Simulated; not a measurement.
**Ligand exchange: C2H6AlBr + C3H8Mg → C3H9Al + C2H5BrMg**

Species: C2H6AlBr `C[CH2][AlH][Br]`, singlet; C3H8Mg `C[CH2][Mg][CH3]`, singlet; C3H9Al `C[CH2][AlH][CH3]`, singlet; C2H5BrMg `C[CH2][Mg][Br]`, singlet. The partners trade Br for CH3: Al–Br and Mg–CH3 bonds give way to Al–CH3 and Mg–Br.

Shapes, held fixed at every level: PBE0-D4/def2-TZVP. Flexible molecules stand in one conformer, not always the lowest. Programs: an electronic-structure code. Electronic energies: no zero-point or thermal term.

| level | kind | ΔE (kJ/mol) | less CCSD(T)/def2-TZVPP | core time (sum over the molecules) |
| --- | --- | --- | --- | --- |
| SPW92/def2-TZVPP | LDA | -52.5 | +1.7 | 15 s |
| PBE-D4/def2-TZVPP | GGA | -53.2 | +1.0 | 29 s |
| r2SCAN-D4/def2-TZVPP | meta-GGA | -59.9 | -5.7 | 47 s |
| B3LYP-D4/def2-TZVPP | global hybrid | -57.6 | -3.4 | 51 s |
| wB97X-V/def2-TZVPP | range-separated hybrid | -60.3 | -6.1 | 87 s |
| B2PLYP/def2-TZVPP | double hybrid | -57.8 | -3.6 | 61 s |
| MP2/def2-TZVPP | perturbation theory | -53.5 | +0.7 | – |
| CCSD(T)/def2-TZVPP | coupled cluster or CI | -54.2 | 0.0 | 19 min |

The highest level, CCSD(T)/def2-TZVPP, gives ΔE = -54.2 kJ/mol; the levels span -60.3 to -52.5. The column of differences is taken from that level and isn't an error. No measured value is set beside it here. Relativity is left out for Br. Outer-core shells of Br, Mg are correlated, in sets that cover them unevenly. Core time is wall time times threads, on shared x86 and Arm servers, and rough.

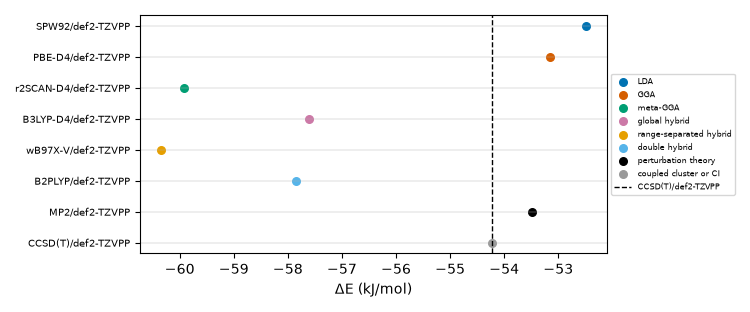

The values of the table, level by level.

Cost: 24 timed runs behind this (inputs of 9 to 13 atoms) took 0.75 s to 2 min of wall time each (median 3.3 s), on 4 threads of various Arm Neoverse and Intel Xeon processors (where recorded). Among them: PBE-D4/def2-TZVPP single point (3 runs, 10 to 13 atoms), 1.4 to 2 s each; PBE0-D4/def2-TZVP vibrational analysis (3 runs, 9 to 13 atoms), 74 s to 2 min each. Each time covers all that its run computed. Some hosts were shared, so the times are rough. The program was a development build.
